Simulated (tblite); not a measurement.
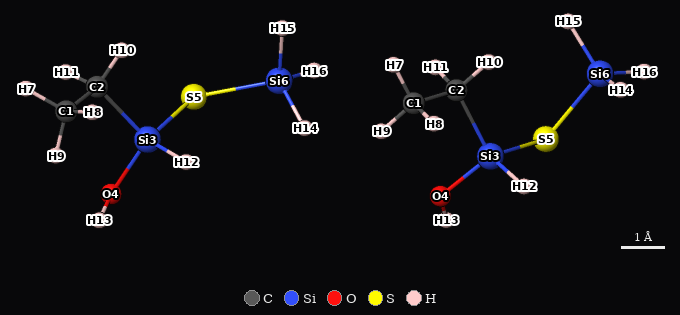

Two geometries of C2H10OSSi2, drawn at one scale. One is the start of a relaxation, the other its converged end. Style: ball-and-stick. Shown at a tilt.

Method: GFN2-xTB geometry optimisation, gas phase (tblite 0.8.0). 

### Which of the two is the end point?

The right one is the relaxed one. The largest move after the best rigid fit is that of H15, 1.43 Å. Largest moves by element: H 1.43 Å, S 1.04 Å, Si 0.50 Å, C 0.47 Å, O 0.35 Å. Some distances before and after: Si3–O4 1.700 → 1.618 Å, O4–H13 1.004 → 0.954 Å, Si3–S5 2.131 → 2.164 Å, Si6–H15 1.486 → 1.459 Å. Among the angles between lasting bonds that change: Si3–O4–H13 108.9° → 121.4°, Si3–S5–Si6 112.6° → 104.3°, S5–Si6–H16 110.6° → 103.4°. Among other motions, groups turn about Si3–O4 by about 135°, Si3–S5 by about 60°, C1–C2 by about 20°. Over 240 geometry steps the energy falls by 13.6 kcal/mol.

Run time: the GFN2-xTB geometry optimisation behind this (16 atoms in its input) needed 6.4 s of wall time on one thread of Intel Xeon at 2.5 GHz, with a peak memory of 0.18 GiB. The host was shared with other jobs.
